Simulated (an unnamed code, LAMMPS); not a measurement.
# Li+ BF4- in dimethyl sulfoxide, from a frame at 350 K (142 atoms): geometry optimisation, part 2 of 3

How does Li+ BF4- in dimethyl sulfoxide, from a frame at 350 K (142 atoms) relax, and what do bonds, charges and levels look like afterwards?

unnamed code; Kohn-Sham DFT, LDA, PAW (set soft_2), plane waves.

The cell: 26 C, 13 S, 13 O, 78 H, 2 B, 8 F and 2 Li. The network of contacts between molecules at the start is that of the classical potential that made the cell. The functional has no dispersion term. The density was typed from a rule of thumb and may lie off the real one at this temperature. The Brillouin zone is sampled at Γ only, in a cell whose shortest periodic width is 12 Å.

So far. Step 3 (Single point at the start): The r.m.s. force component of 0.85 eV/Å and the pressure of -1.1 GPa set the starting point.

### 4. Relaxation

With the cell held, the atoms are moved downhill towards a nearby minimum.

Input file input.yaml:

```yaml
crystal:
  lattice:
    - [11.94921, 0.0, 0.0]
    - [0.0, 11.94921, 0.0]
    - [0.0, 0.0, 11.94921]
  atoms:
    [... the 142 atom lines of step 3 ...]
kpoints:
  mp_grid: { grid: [1, 1, 1] }
hamiltonian:
  xc: lda
scf:
  occupations: { method: fixed }
output:
  forces: true
relax:
  f_tol: 0.05
  max_steps: 200
```

Command:

```sh
$ dft run input.yaml --threads 4 --pin off --max-ram 8192MiB --backend cpu --events-out ev --progress --plain --runs-dir out
```

Numbers of over 12 decimals in the logs are rounded to 6 here.

The log of the run:

```text
[...]
Crystal: 142 atoms, lattice volume = 1706.151 Å³
Basis set: ecut = 420 eV, 33371 PW (Γ)
Bands: 345, of which v1, the nominal top of the filled ones, is band 203 counted from 1 (202 counted from 0)
Symmetry: 1 space group operations
[...]
k-points: 1
[...]
SCF iter   1: F=—  HF=-33113.994093 eV  |F-HF|=—  |Δ(HF+E_count)|=         —  Δρ=1.00e-2  dr2=1.56e0  ethr=1.77e-3  ⟨swp⟩=5.0  Hψ=1119  notcnv=0  defer=136
[...]
SCF iter   3: F=—  HF=-33113.461731 eV  |F-HF|=—  |Δ(HF+E_count)|=   8.40e-2  Δρ=2.14e-3  dr2=9.90e-2  ethr=7.28e-5  ⟨swp⟩=3.0  Hψ=414  notcnv=0  defer=58
automatic band count: iteration 3 solves 263 bands in place of 345: the levels show a gap, and the empty bands left out lie too high to hold charge; the band table lists the bands solved (type scf.n_extra_bands for more)
SCF iter   4: F=—  HF=-33113.437424 eV  |F-HF|=—  |Δ(HF+E_count)|=   2.43e-2  Δρ=7.46e-4  dr2=1.11e-2  ethr=2.44e-5  ⟨swp⟩=3.0  Hψ=403  notcnv=0  defer=58
[...]
SCF iter   8: F=-33113.435661 eV  HF=-33113.435659 eV  |F-HF|=1.90e-6  |Δ(HF+E_count)|=   1.70e-5  Δρ=2.06e-5  dr2=7.44e-6  ethr=1.54e-8  ⟨swp⟩=2.0  Hψ=868  notcnv=0
SCF 1 converged in 8 iterations: F = -33113.435661 eV  dr2 = 7.44e-6
[...]
relax step   1: F+E_penalty+E_count = -33113.43566072 eV  Δ(F+E_penalty+E_count) = +0.000e0 eV  max|allowed force component| = 3.344e0 eV/Å  Δτ_max = 0.0000 Å  (8 SCF iters, dr2 threshold 6.25e-5 eV, accepted)
[... from here on, the SCF cycles and remarks between the steps are left out ...]
relax step   2: F+E_penalty+E_count = -33117.78568783 eV  Δ(F+E_penalty+E_count) = -4.350e0 eV  max|allowed force component| = 2.240e0 eV/Å  Δτ_max = 0.1915 Å  (7 SCF iters, dr2 threshold 1.00e-4 eV, accepted)
relax step   3: F+E_penalty+E_count = -33119.01107648 eV  Δ(F+E_penalty+E_count) = -1.225e0 eV  max|allowed force component| = 9.193e-1 eV/Å  Δτ_max = 0.1935 Å  (7 SCF iters, dr2 threshold 1.00e-4 eV, accepted)
relax step   4: F+E_penalty+E_count = -33119.52387871 eV  Δ(F+E_penalty+E_count) = -5.128e-1 eV  max|allowed force component| = 3.195e-1 eV/Å  Δτ_max = 0.1911 Å  (7 SCF iters, dr2 threshold 1.00e-4 eV, accepted)
relax step   5: F+E_penalty+E_count = -33119.83126173 eV  Δ(F+E_penalty+E_count) = -3.074e-1 eV  max|allowed force component| = 3.419e-1 eV/Å  Δτ_max = 0.1959 Å  (8 SCF iters, dr2 threshold 1.23e-5 eV, accepted)
relax step   6: F+E_penalty+E_count = -33120.07036324 eV  Δ(F+E_penalty+E_count) = -2.391e-1 eV  max|allowed force component| = 4.305e-1 eV/Å  Δτ_max = 0.1907 Å  (8 SCF iters, dr2 threshold 1.41e-5 eV, accepted)
relax step   7: F+E_penalty+E_count = -33120.27012083 eV  Δ(F+E_penalty+E_count) = -1.998e-1 eV  max|allowed force component| = 3.987e-1 eV/Å  Δτ_max = 0.1901 Å  (7 SCF iters, dr2 threshold 1.00e-4 eV, accepted)
relax step   8: F+E_penalty+E_count = -33120.42112989 eV  Δ(F+E_penalty+E_count) = -1.510e-1 eV  max|allowed force component| = 2.297e-1 eV/Å  Δτ_max = 0.1905 Å  (6 SCF iters, dr2 threshold 1.00e-4 eV, accepted)
relax step   9: F+E_penalty+E_count = -33120.54033541 eV  Δ(F+E_penalty+E_count) = -1.192e-1 eV  max|allowed force component| = 2.479e-1 eV/Å  Δτ_max = 0.1904 Å  (7 SCF iters, dr2 threshold 1.75e-5 eV, accepted)
relax step  10: F+E_penalty+E_count = -33120.64861480 eV  Δ(F+E_penalty+E_count) = -1.083e-1 eV  max|allowed force component| = 2.815e-1 eV/Å  Δτ_max = 0.1937 Å  (7 SCF iters, dr2 threshold 2.04e-5 eV, accepted)
relax step  11: F+E_penalty+E_count = -33120.73873206 eV  Δ(F+E_penalty+E_count) = -9.012e-2 eV  max|allowed force component| = 2.757e-1 eV/Å  Δτ_max = 0.1962 Å  (6 SCF iters, dr2 threshold 7.92e-5 eV, accepted)
relax step  12: F+E_penalty+E_count = -33120.82760173 eV  Δ(F+E_penalty+E_count) = -8.887e-2 eV  max|allowed force component| = 2.422e-1 eV/Å  Δτ_max = 0.1945 Å  (6 SCF iters, dr2 threshold 7.29e-5 eV, accepted)
relax step  13: F+E_penalty+E_count = -33120.91743943 eV  Δ(F+E_penalty+E_count) = -8.984e-2 eV  max|allowed force component| = 1.881e-1 eV/Å  Δτ_max = 0.1944 Å  (7 SCF iters, dr2 threshold 4.53e-5 eV, accepted)
relax step  14: F+E_penalty+E_count = -33120.98677741 eV  Δ(F+E_penalty+E_count) = -6.934e-2 eV  max|allowed force component| = 1.421e-1 eV/Å  Δτ_max = 0.1950 Å  (7 SCF iters, dr2 threshold 2.13e-5 eV, accepted)
relax step  15: F+E_penalty+E_count = -33121.04195246 eV  Δ(F+E_penalty+E_count) = -5.518e-2 eV  max|allowed force component| = 2.085e-1 eV/Å  Δτ_max = 0.1951 Å  (8 SCF iters, dr2 threshold 1.15e-5 eV, accepted)
relax step  16: F+E_penalty+E_count = -33121.08447213 eV  Δ(F+E_penalty+E_count) = -4.252e-2 eV  max|allowed force component| = 2.141e-1 eV/Å  Δτ_max = 0.1989 Å  (7 SCF iters, dr2 threshold 2.48e-5 eV, accepted)
relax step  17: F+E_penalty+E_count = -33121.11854884 eV  Δ(F+E_penalty+E_count) = -3.408e-2 eV  max|allowed force component| = 3.499e-1 eV/Å  Δτ_max = 0.1954 Å  (7 SCF iters, dr2 threshold 4.59e-5 eV, accepted)
relax step  18: F+E_penalty+E_count = -33121.14993005 eV  Δ(F+E_penalty+E_count) = -3.138e-2 eV  max|allowed force component| = 5.057e-1 eV/Å  Δτ_max = 0.1951 Å  (7 SCF iters, dr2 threshold 1.00e-4 eV, accepted)
relax step  19: F+E_penalty+E_count = -33121.18585725 eV  Δ(F+E_penalty+E_count) = -3.593e-2 eV  max|allowed force component| = 4.912e-1 eV/Å  Δτ_max = 0.1972 Å  (6 SCF iters, dr2 threshold 1.00e-4 eV, accepted)
relax step  20: F+E_penalty+E_count = -33121.23575730 eV  Δ(F+E_penalty+E_count) = -4.990e-2 eV  max|allowed force component| = 3.810e-1 eV/Å  Δτ_max = 0.1923 Å  (6 SCF iters, dr2 threshold 1.00e-4 eV, accepted)
relax step  21: F+E_penalty+E_count = -33121.28790067 eV  Δ(F+E_penalty+E_count) = -5.214e-2 eV  max|allowed force component| = 3.274e-1 eV/Å  Δτ_max = 0.1903 Å  (6 SCF iters, dr2 threshold 8.73e-5 eV, accepted)
relax step  22: F+E_penalty+E_count = -33121.32916743 eV  Δ(F+E_penalty+E_count) = -4.127e-2 eV  max|allowed force component| = 1.589e-1 eV/Å  Δτ_max = 0.1963 Å  (6 SCF iters, dr2 threshold 6.45e-5 eV, accepted)
relax step  23: F+E_penalty+E_count = -33121.35896463 eV  Δ(F+E_penalty+E_count) = -2.980e-2 eV  max|allowed force component| = 9.528e-2 eV/Å  Δτ_max = 0.1949 Å  (8 SCF iters, dr2 threshold 5.95e-6 eV, accepted)
relax step  24: F+E_penalty+E_count = -33121.38522246 eV  Δ(F+E_penalty+E_count) = -2.626e-2 eV  max|allowed force component| = 1.675e-1 eV/Å  Δτ_max = 0.1991 Å  (11 SCF iters, accepted)
relax step  25: F+E_penalty+E_count = -33121.40886568 eV  Δ(F+E_penalty+E_count) = -2.364e-2 eV  max|allowed force component| = 2.825e-1 eV/Å  Δτ_max = 0.1961 Å  (8 SCF iters, dr2 threshold 1.01e-5 eV, accepted)
[...]
relax step  31: F+E_penalty+E_count = -33121.50860027 eV  Δ(F+E_penalty+E_count) = -6.020e-3 eV  max|allowed force component| = 6.317e-2 eV/Å  Δτ_max = 0.0955 Å  (10 SCF iters, accepted)
relax step  32: F+E_penalty+E_count = -33121.51266376 eV  Δ(F+E_penalty+E_count) = -4.063e-3 eV  max|allowed force component| = 8.659e-2 eV/Å  Δτ_max = 0.0604 Å  (9 SCF iters, accepted)
[...]
relax step  43: F+E_penalty+E_count = -33121.56197839 eV  Δ(F+E_penalty+E_count) = -4.978e-3 eV  max|allowed force component| = 1.091e-1 eV/Å  Δτ_max = 0.1765 Å  (7 SCF iters, dr2 threshold 1.19e-5 eV, accepted)
relax step  44: F+E_penalty+E_count = -33121.56514355 eV  Δ(F+E_penalty+E_count) = -3.165e-3 eV  max|allowed force component| = 9.521e-2 eV/Å  Δτ_max = 0.0377 Å  (6 SCF iters, dr2 threshold 4.53e-6 eV, accepted)
relax step  45: F+E_penalty+E_count = -33121.56805125 eV  Δ(F+E_penalty+E_count) = -2.908e-3 eV  max|allowed force component| = 5.520e-2 eV/Å  Δτ_max = 0.0344 Å  (6 SCF iters, dr2 threshold 3.45e-6 eV, accepted)
relax step  46: F+E_penalty+E_count = -33121.57037093 eV  Δ(F+E_penalty+E_count) = -2.320e-3 eV  max|allowed force component| = 2.511e-2 eV/Å  Δτ_max = 0.0657 Å  (9 SCF iters, accepted)
relax step  47: F+E_penalty+E_count = -33121.57151338 eV  Δ(F+E_penalty+E_count) = -1.142e-3 eV  max|allowed force component| = 3.777e-2 eV/Å  Δτ_max = 0.0598 Å  (9 SCF iters, accepted)
relax step  48: F+E_penalty+E_count = -33121.57251124 eV  Δ(F+E_penalty+E_count) = -9.979e-4 eV  max|allowed force component| = 5.779e-2 eV/Å  Δτ_max = 0.0715 Å  (9 SCF iters, accepted)
relax step  49: F+E_penalty+E_count = -33121.57319942 eV  Δ(F+E_penalty+E_count) = -6.882e-4 eV  max|allowed force component| = 6.283e-2 eV/Å  Δτ_max = 0.0451 Å  (6 SCF iters, dr2 threshold 3.34e-6 eV, accepted)
relax step  50: F+E_penalty+E_count = -33121.57396302 eV  Δ(F+E_penalty+E_count) = -7.636e-4 eV  max|allowed force component| = 7.909e-2 eV/Å  Δτ_max = 0.0611 Å  (6 SCF iters, dr2 threshold 3.95e-6 eV, accepted)
relax step  51: F+E_penalty+E_count = -33121.57439778 eV  Δ(F+E_penalty+E_count) = -4.348e-4 eV  max|allowed force component| = 9.393e-2 eV/Å  Δτ_max = 0.0554 Å  (6 SCF iters, dr2 threshold 6.26e-6 eV, accepted)
relax step  52: F+E_penalty+E_count = -33121.57499135 eV  Δ(F+E_penalty+E_count) = -5.936e-4 eV  max|allowed force component| = 8.215e-2 eV/Å  Δτ_max = 0.0558 Å  (6 SCF iters, dr2 threshold 8.82e-6 eV, accepted)
relax step  53: F+E_penalty+E_count = -33121.57539023 eV  Δ(F+E_penalty+E_count) = -3.989e-4 eV  max|allowed force component| = 5.711e-2 eV/Å  Δτ_max = 0.0367 Å  (5 SCF iters, dr2 threshold 5.16e-6 eV, accepted)
relax step  54: F+E_penalty+E_count = -33121.57564505 eV  Δ(F+E_penalty+E_count) = -2.548e-4 eV  max|allowed force component| = 2.080e-2 eV/Å  Δτ_max = 0.0434 Å  (8 SCF iters, accepted)
SCF converged after 8 iterations
Free energy (F): -33121.575645 eV
[...]
Internal energy: -33121.575645 eV  (E = F + TS)
E sigma→0 (E₀):  -33121.575645 eV
Fermi energy:    -0.336492 eV
[...]
--- Forces (eV/Å), atoms counted from 1 ---
  atom   1  C      0.00045263     0.00026467     0.00326112
  atom   2  S     -0.00099862    -0.00425238    -0.00232501
  atom   3  C      0.00074903    -0.00134596    -0.00124654
  atom   4  O      0.00015053     0.00610314     0.00077844
  atom   5  H      0.00079803    -0.00072234    -0.00057450
  atom   6  H      0.00002298     0.00014660     0.00037250
  atom   7  H     -0.00069367    -0.00006416    -0.00073559
  atom   8  H     -0.00009374     0.00123430     0.00030332
  atom   9  H      0.00002182     0.00170267     0.00073975
  atom  10  H     -0.00025533     0.00082119    -0.00053469
  atom  11  C      0.00013117    -0.00127666     0.00072309
  atom  12  S      0.00192978    -0.00073161     0.00039188
  atom  13  C     -0.00131190     0.00028580     0.00064342
  atom  14  O      0.00073755     0.00116998     0.00001382
[...]
atom 141  Li    -0.00164345    -0.00301730    -0.00065526
  atom 142  Li    -0.00153401    -0.00024581    -0.00046308
  max |Σ_I F_I| component: 3.59e-4 eV/Å
--- Relaxed structure (54 steps of the walk, 54 accepted, 0 SCFs on fresh bases) ---
  F+E_penalty+E_count = -33121.57564505 eV   max|allowed force component| = 2.080e-2 eV/Å
  atoms:
    - { symbol: C, position: [0.688339, 0.176976, 0.174251] }
    - { symbol: S, position: [0.810258, 0.193828, 1.090873] }
    - { symbol: C, position: [0.741139, 0.205419, 0.959251] }
    - { symbol: O, position: [0.870198, 0.083133, 1.089486] }
[...]
- { symbol: Li, position: [0.803775, 0.670700, 0.876554] }
```

The job ended after 6.5 min (4 threads of Intel Xeon Platinum 8488C (Sapphire Rapids), shared host; peak memory 1.8 GiB; 23 min of CPU time).

Step by step (22 of 54):

```csv
step,energy less that of the first step (eV),largest force component (eV/Å)
1,0.0000,3.3441
4,-6.0882,0.3195
6,-6.6347,0.4305
9,-7.1047,0.2479
11,-7.3031,0.2757
14,-7.5511,0.1421
16,-7.6488,0.2141
19,-7.7502,0.4912
21,-7.8522,0.3274
24,-7.9496,0.1675
26,-7.9903,0.4781
29,-8.0557,0.2228
31,-8.0729,0.0632
34,-8.0846,0.1382
36,-8.0918,0.1257
39,-8.1033,0.3049
41,-8.1145,0.2855
44,-8.1295,0.0952
46,-8.1347,0.0251
49,-8.1375,0.0628
51,-8.1387,0.0939
54,-8.1400,0.0208
```

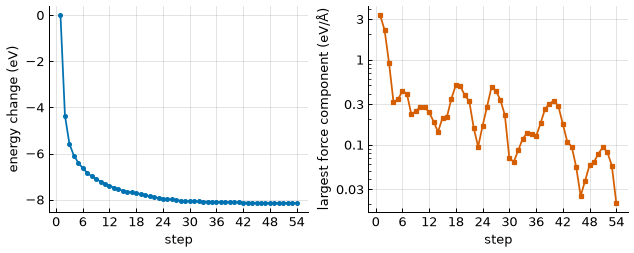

Energy and largest force along the relaxation.

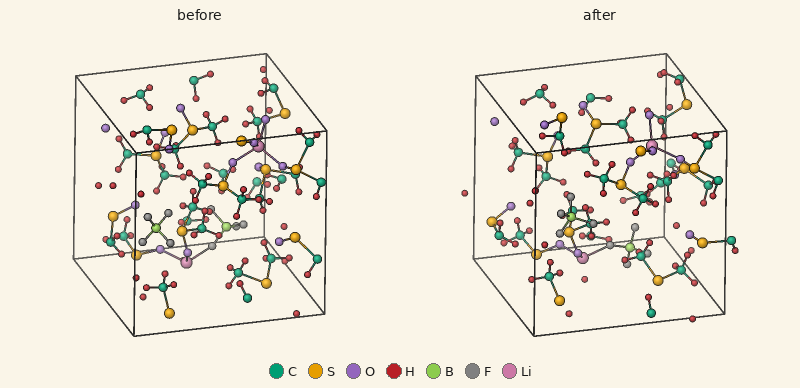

Before and after, at one scale. Bonds to atoms that aren't drawn are left out.

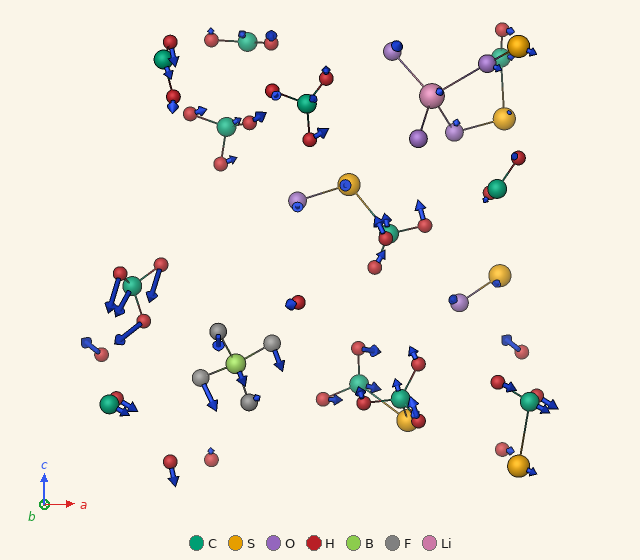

Displacements in the relaxation, scaled; the longest in the cell stands for 3.36 Å. Drawn is a slice 4 Å thick, seen along the normal of the ac plane. Bonds to atoms that aren't drawn are left out.

The atoms that moved most (Å):

```csv
atom,dx,dy,dz,length
H88,-1.765,2.295,-1.710,3.362
H89,-0.688,1.266,-2.704,3.063
H90,-0.677,1.316,-2.581,2.975
H65,-1.884,-1.506,-1.111,2.656
C83,-0.921,1.422,-2.004,2.624
H87,-1.134,2.082,0.843,2.516
F137,0.917,-0.844,-1.979,2.339
O4,-0.097,-1.542,1.730,2.319
```

The relaxation changed the energy by -57.3 meV/atom, and atoms moved by 1.2 Å r.m.s., 3.4 Å at most.

### 5. Structure statistics after relaxation

Bonds before and after, by the cutoffs listed below:

```csv
pair,bonds before,bonds after,mean before (Å),mean after (Å),spread before (Å),spread after (Å)
H-C,78,78,1.096,1.103,0.029,0.002
C-S,26,26,1.830,1.775,0.035,0.004
O-S,13,13,1.506,1.511,0.025,0.005
O-Li,7,7,1.919,1.902,0.075,0.018
F-B,8,8,1.401,1.398,0.029,0.008
F-Li,1,1,2.111,1.876,0.000,0.000
```

Density 1.17 g/cm³, 12.02 Å³ an atom.

g(r), total and by pair (bins of 0.2 Å):

```csv
r (Å),total,H-H,H-C,H-O,H-S,H-F,H-B
1.00,0.41,0.00,2.02,0.00,0.00,0.00,0.00
1.20,3.77,0.00,18.80,0.00,0.00,0.00,0.00
1.40,0.28,0.00,0.00,0.00,0.00,0.00,0.00
1.60,0.38,0.00,0.00,0.00,0.00,0.00,0.00
1.80,2.21,5.25,0.00,0.00,0.00,0.00,0.00
2.00,0.14,0.00,0.00,0.47,0.00,0.25,0.00
2.20,0.55,0.22,0.00,2.31,0.00,1.61,0.00
2.40,1.31,0.50,0.00,1.04,9.35,1.89,0.00
2.60,0.91,1.06,0.19,0.70,0.19,1.14,0.00
2.80,1.29,0.96,1.95,3.11,0.94,1.92,3.82
3.00,0.93,0.91,0.80,1.45,0.36,1.32,2.92
3.20,0.89,0.90,0.66,0.40,0.66,0.66,0.85
3.40,0.82,0.81,0.95,0.29,0.93,0.76,1.15
3.60,1.10,0.56,1.73,2.34,0.83,0.75,1.32
3.80,0.98,1.29,0.72,1.25,0.47,1.56,0.91
4.00,0.93,1.06,0.76,1.46,0.50,1.41,1.61
4.20,0.90,0.92,0.68,0.53,0.52,1.65,0.99
4.40,1.00,0.91,1.07,0.42,1.17,1.18,0.90
4.60,1.01,1.02,1.18,0.69,1.41,0.57,0.62
4.80,1.03,1.23,0.99,0.67,0.61,0.94,2.10
5.00,1.04,1.04,1.10,0.80,1.40,1.00,0.87
5.20,1.03,0.98,1.04,1.09,1.17,1.08,0.96
5.40,0.94,0.94,0.93,0.89,0.90,0.59,1.19
5.60,1.02,1.08,1.00,1.02,0.98,1.11,0.70
5.80,1.07,0.96,1.25,1.21,0.83,1.10,0.91
```

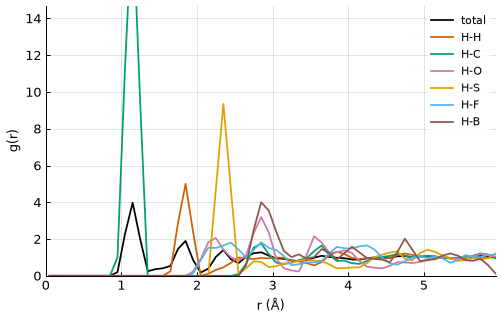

Pair distribution functions, lightly smoothed, with peaks cut at 14.

Bonds by pair of elements; cutoffs follow the first minimum of g(r), held within bounds set by covalent radii, and pairs that aren't listed don't count as bonded (cutoffs were set anew for this text, so counts can differ from the run's own analysis):

```csv
pair A-B,cutoff (Å),bonds,mean length (Å),spread (Å),shortest (Å),B about A,A about B
H-C,1.34,78,1.10,0.002,1.10,1,3
C-S,2.17,26,1.77,0.004,1.77,1,2
O-S,1.93,13,1.51,0.005,1.50,1,1
O-Li,2.33,7,1.90,0.018,1.88,0.538,3.5
F-B,1.72,8,1.40,0.008,1.39,1,4
F-Li,2.27,1,1.88,0,1.88,0.125,0.5
```

How many atoms have how many bonded neighbours:

```csv
element,mean,1,2,3,4
B,4,0,0,0,2
C,4,0,0,0,26
F,1.12,7,1,0,0
H,1,78,0,0,0
Li,4,0,0,0,2
O,1.54,6,7,0,0
S,3,0,0,13,0
```

Bond angles, per cent of each kind in bins of 5°:

```csv
angle (°),H-C-H,H-C-S,C-S-O,C-S-C,F-B-F
95–100,0.0,0.0,0.0,100.0,0.0
100–105,0.0,0.0,7.7,0.0,0.0
105–110,20.5,93.6,92.3,0.0,91.7
110–115,79.5,6.4,0.0,0.0,8.3
```

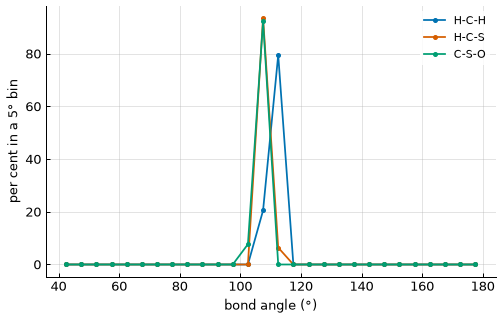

Distributions of the most common bond angles.

Bond angles (no mean is given where the spread exceeds 20°):

```csv
angle,count,mean (°),spread (°)
H-C-H,78,111,1.2
H-C-S,78,108,1.2
C-S-O,26,106,0.9
C-S-C,13,97.5,1
F-B-F,12,110,0.5
```

Bond length by coordination (bonds to H left out):

```csv
element,coordination,atoms,mean bond length (Å)
F,1,7,1.40
F,2,1,1.65
O,1,6,1.51
O,2,7,1.71
```

For some of the pairs, g(r) has its first main peak near 1.8 Å (H-H), 1.1 Å (H-C), 2.4 Å (H-S) and 2.9 Å (H-B). With the cutoffs above, all B atoms have 4, all C atoms have 4, 88 % of F atoms have 1 and all H atoms have 1 bonded neighbour. The H-C-H angle averages 111° with a spread of 1.2°.

(Part 2 of 3 ends here.)

[Logs are printed without paths, hosts, clocks, repeated set-up lines and the standing remarks that a program may print on its own settings, such as how far it seeks lower states.]

[Hosts, paths, dates, database ids (printed as entryN), source tags and the programs' standing remarks are cut or masked in the printed files.]
